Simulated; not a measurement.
Cl₃GeH

Input file:

```
crystal:
  periodic: [false, false, false]
  atoms:
    - { symbol: Ge, position_ang: [0.079515, 0.0, 0.218998] }
    - { symbol: H, position_ang: [0.225023, 0.0, 1.73916] }
    - { symbol: Cl, position_ang: [2.256106, 0.0, 0.096255] }
    - { symbol: Cl, position_ang: [-0.780422, 1.726931, -0.673307] }
    - { symbol: Cl, position_ang: [-0.780422, -1.726931, -0.673307] }
basis:
  gaussian: { orbitals: def2-SVP }
hamiltonian:
  xc: pbe0
  dispersion: d4
relax:
  f_tol: 0.03
  max_steps: 50
output:
  orbitals: {}
```

Command:

```sh
dft run input.yaml --threads 2 --pin off --max-ram 3072MiB --backend cpu --events-out ev --progress --plain --runs-dir out
```

The fields are those of the run's last geometry, not of the input's.

Theory: RKS PBE0-D4/def2-SVP.

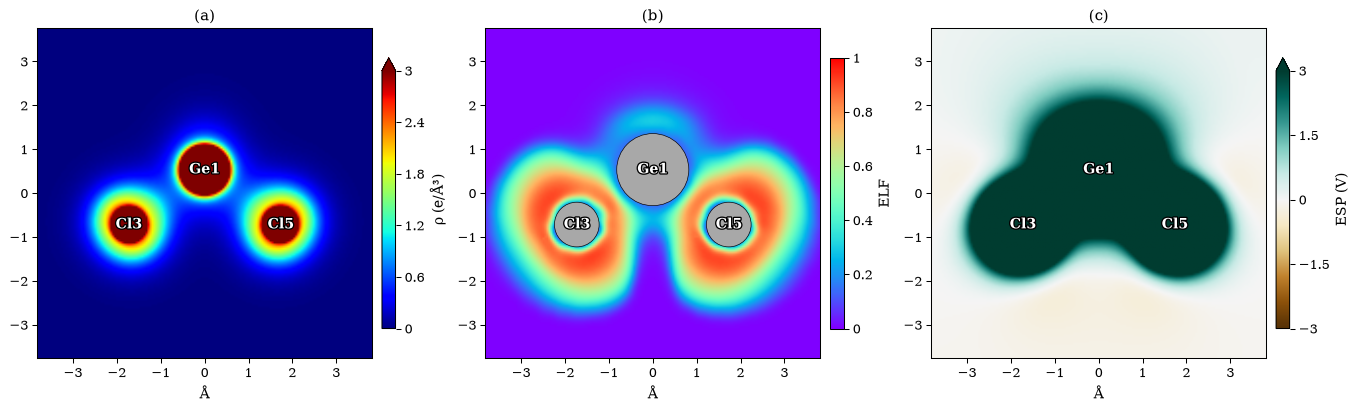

Figure 1. (a) electron density; (b) ELF; (c) electrostatic potential on the plane of atoms Cl3, Ge1 and Cl5. Grey discs cover the atomic cores in the ELF map.

**What does the map show?**

- The plane passes through Ge and Cl nuclei.
- Ge–Cl (2.14 Å): ρ at the midpoint is about 0.76 e/Å³; the ELF peaks at about 0.85 in the valence shell of Cl, 0.9 Å from its nucleus, and is about 0.65 at the midpoint.
- The ELF also peaks beside Cl5 and Cl3, away from the bonds: lone-pair regions.
- In this plane, outside the dense part of the molecule, the potential is most negative (−0.3 V) near Cl3 and Cl5.

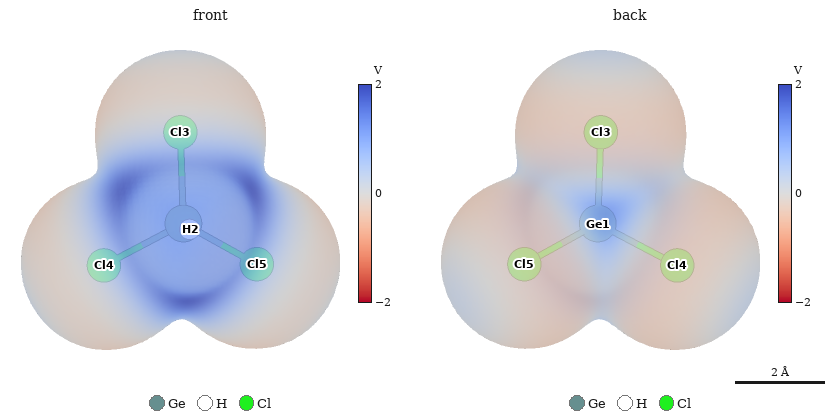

Figure 2. The electrostatic potential painted on the density surface at 0.002 e/bohr³, seen from the front and from behind; the colour scale runs from red (negative) to blue (positive).

**Which sites attract a positive test charge, and which a negative one?**

A positive charge is drawn to the negative regions and a negative charge to the positive ones. The most negative region (about −0.3 V) lies over Cl3, Cl4 and Cl5, the most positive (about +1.8 V) over Ge1. Cl3 shows a σ-hole: about +0.2 V at the tip opposite its bond, against about −0.2 V on its flanks. Cl4 shows a σ-hole: about +0.2 V at the tip opposite its bond, against about −0.2 V on its flanks. Cl5 shows a σ-hole: about +0.2 V at the tip opposite its bond, against about −0.2 V on its flanks.

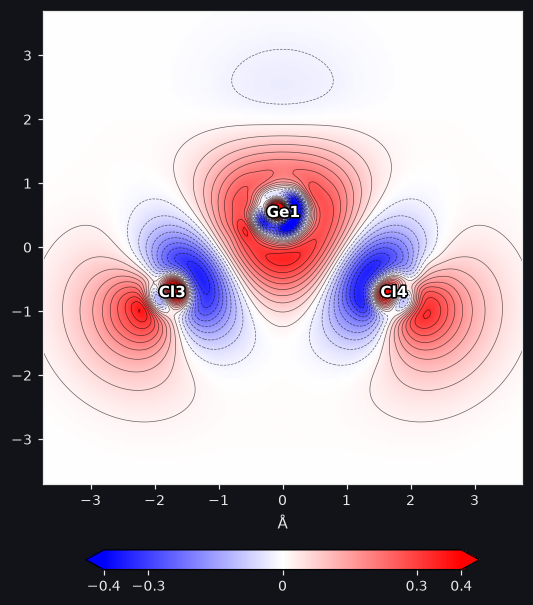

Figure 3. The LUMO on the plane of atoms Cl3, Ge1 and Cl4 (values in Å⁻³ᐟ²; the overall sign is arbitrary).

**Describe this orbital and give its energy.**

By Hirshfeld shares it lies mainly on Ge1 (about 35 %), Cl3 (about 20 %), Cl4 (about 20 %), Cl5 (about 20 %) and H2 (about 10 %). Its energy is −1.24 eV.

Time and hardware: a run of the PBE0-D4/def2-SVP relaxation behind this (5 atoms in its input) took 20 s on 2 threads of Intel Xeon Platinum 8259CL (Skylake/Cascade Lake), with a peak memory of 0.23 GiB. The host was shared with other jobs. The program was a development build.
